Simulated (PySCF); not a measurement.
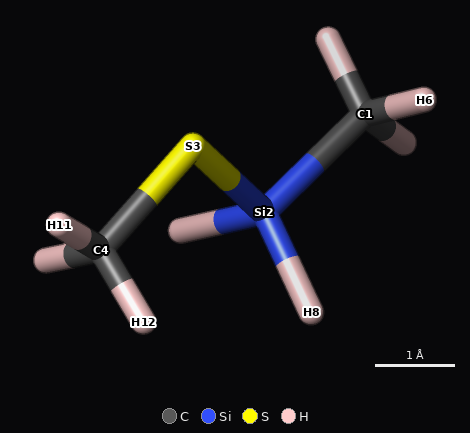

The structure (stick view, seen at a tilt; atoms are numbered from 1 in the order of the input). Bond lengths as drawn: C–H 1.08 to 1.09 Å, C–S 1.82 Å, C–Si 1.89 Å, H–Si 1.46 Å and S–Si 2.15 Å.

# NMR shielding calculation of C2H8SSi

The run: NMR shielding calculation of C2H8SSi, SMILES C[SiH2]SC. Method and program: GIAO PBE0/pcSseg-1 NMR shielding, non-relativistic, gas phase (PySCF 2.14.0).

The geometry comes from this level: GFN2-xTB. Figures and captions count atoms from 1; the log counts them from 0 in places.

**Input**
```
{"job": {"kind": "nmr", "xc": "PBE0", "basis": "pcSseg-1", "pop": false}, "charge": 0, "multiplicity": 1}
C     -2.271091     0.172960    -0.157695
Si    -0.539571    -0.558597    -0.316256
S      0.793616     0.809233     0.668502
C      2.371303    -0.057754     0.410619
H     -3.001730    -0.473236    -0.632321
H     -2.329828     1.149921    -0.627933
H     -2.553949     0.292838     0.883762
H     -0.098882    -0.675400    -1.707343
H     -0.408251    -1.855505     0.350254
H      2.333667    -1.034017     0.883636
H      3.143280     0.548982     0.871866
H      2.562636    -0.158169    -0.653118
```

The first line tells a small driver script what to run in PySCF; the rest is the geometry in Å.

Machine: 1 CPU thread, shared host.

Run as:
```bash
OMP_NUM_THREADS=1 python <driver script> task.json out
```

**Log**
```
coarse grid: 10384 points
cycle   1  E = -768.2766636329  dE =  6.021e-02  |g| = 3.505e-01  |ddm| = 2.944e+00
cycle   2  E = -768.2728523562  dE =  3.811e-03  |g| = 3.743e-01  |ddm| = 7.559e-01
cycle   3  E = -768.3101693342  dE = -3.732e-02  |g| = 2.406e-02  |ddm| = 3.938e-01
cycle   4  E = -768.3103108740  dE = -1.415e-04  |g| = 8.297e-03  |ddm| = 3.254e-02
cycle   5  E = -768.3103277686  dE = -1.689e-05  |g| = 2.553e-03  |ddm| = 1.115e-02
cycle   6  E = -768.3103291945  dE = -1.426e-06  |g| = 7.681e-04  |ddm| = 3.234e-03
final grid: 89064 points
cycle   7  E = -768.3355508684  dE = -1.529e-05  |g| = 7.783e-03  |ddm| = 1.909e-02
cycle   8  E = -768.3355431300  dE =  7.738e-06  |g| = 9.483e-03  |ddm| = 1.323e-02
cycle   9  E = -768.3355656116  dE = -2.248e-05  |g| = 3.921e-04  |ddm| = 7.643e-03
cycle  10  E = -768.3355656497  dE = -3.805e-08  |g| = 1.432e-04  |ddm| = 5.570e-04
cycle  11  E = -768.3355656551  dE = -5.430e-09  |g| = 3.139e-05  |ddm| = 1.476e-04
cycle  12  E = -768.3355656554  dE = -2.490e-10  |g| = 5.336e-06  |ddm| = 3.359e-05
```

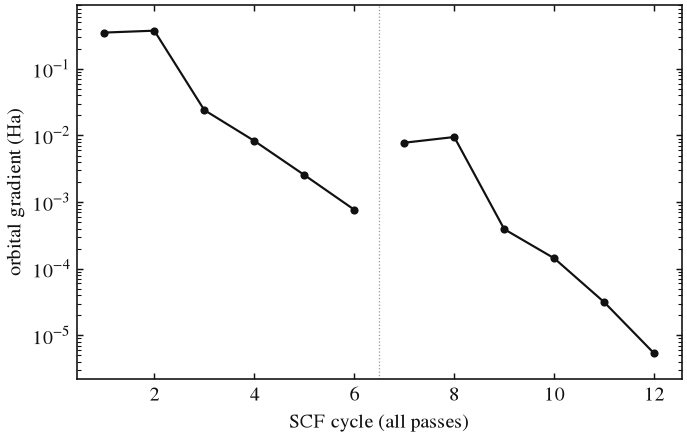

Convergence of the self-consistent field: orbital gradient against the SCF cycle. The dotted line marks the change from a coarse to the final integration grid. The first 6 cycles use a coarse grid, the final grid takes over at cycle 7, and the field converges after 12 cycles in all.

```
converged SCF energy = -768.3355656554

GIAO shielding tensors (ppm)
atom      isotropic    diamagn.    paramagn.     s11        s22        s33       span
  0 C      193.558     253.248     -59.690    189.871    192.133    198.671      8.800
  1 Si     369.851     880.620    -510.769    331.572    351.141    426.839     95.267
  2 S      718.771    1059.692    -340.921    616.997    631.789    907.527    290.529
  3 C      172.338     251.037     -78.699    162.956    163.146    190.913     27.957
  4 H       31.475      28.869       2.606     26.747     27.912     39.766     13.019
  5 H       31.243      30.578       0.664     26.411     29.153     38.165     11.754
  6 H       31.245      30.425       0.820     26.406     29.173     38.157     11.752
  7 H       26.956      30.164      -3.209     23.314     25.357     32.196      8.882
  8 H       26.954      30.111      -3.157     23.310     25.359     32.195      8.885
  9 H       29.727      30.273      -0.546     24.077     27.667     37.436     13.360
 10 H       29.599      29.105       0.493     23.766     26.769     38.261     14.495
 11 H       29.728      30.387      -0.660     24.073     27.674     37.436     13.364
```

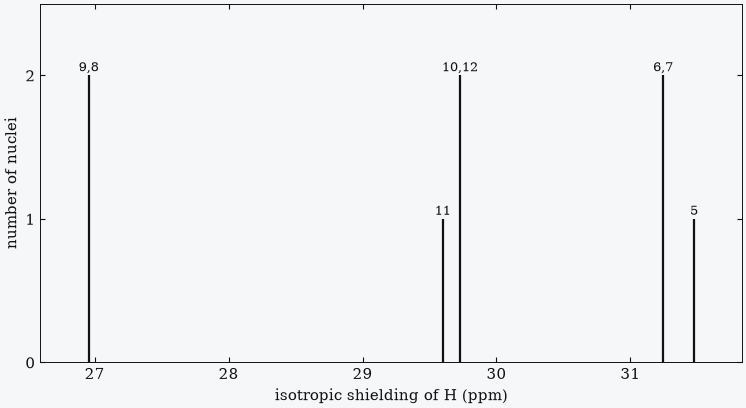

Isotropic shieldings of the hydrogen nuclei in this fixed geometry, labelled by atom number; shielding grows to the right, so chemical shift grows to the left. The least shielded is H9 (27.0 ppm), the most shielded H5 (31.5 ppm).

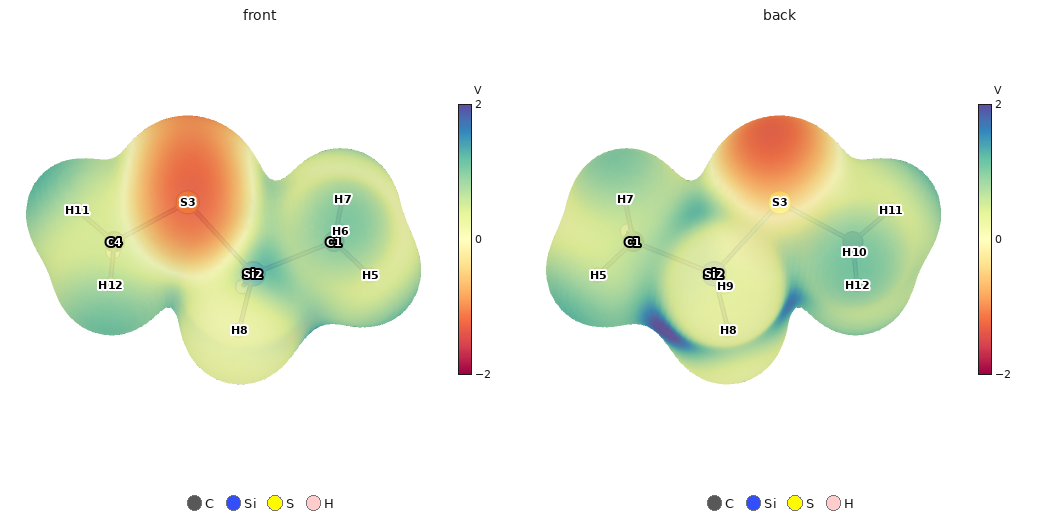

The electrostatic potential painted on the density surface at 0.004 e/bohr³, seen at a tilt and from behind; the colour scale runs from red (negative) to blue (positive). Its dipole moment is 1.37 D.

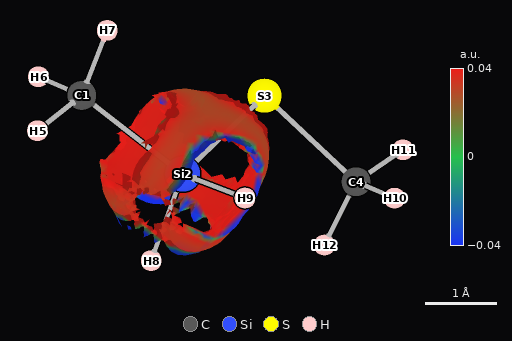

Non-covalent interaction (NCI) plot: the surface where the reduced density gradient is 0.6, for densities under 0.05 a.u., coloured by sign(λ₂)ρ; seen at an oblique angle. Broad surface: van der Waals contact with attractive (blue) spots.

**Results in brief**

| quantity | value |
| --- | --- |
| outcome | converged |
| total energy | −768.335566 hartree |
| HOMO | −6.68 eV |
| LUMO | 0.35 eV |
| dipole moment | 1.37 D |
| isotropic shielding, C | 172.3 to 193.6 ppm |
| isotropic shielding, Si | 369.9 ppm |
| isotropic shielding, S | 718.8 ppm |
| isotropic shielding, H | 27.0 to 31.5 ppm |
| wall time | 11 s |
| peak memory | 0.55 GiB |

**Notes**

Settings chosen away from the usual ones: PBE0/pcSseg-1.

Hardware: one thread of Arm Neoverse V2. The machine was shared with other jobs.
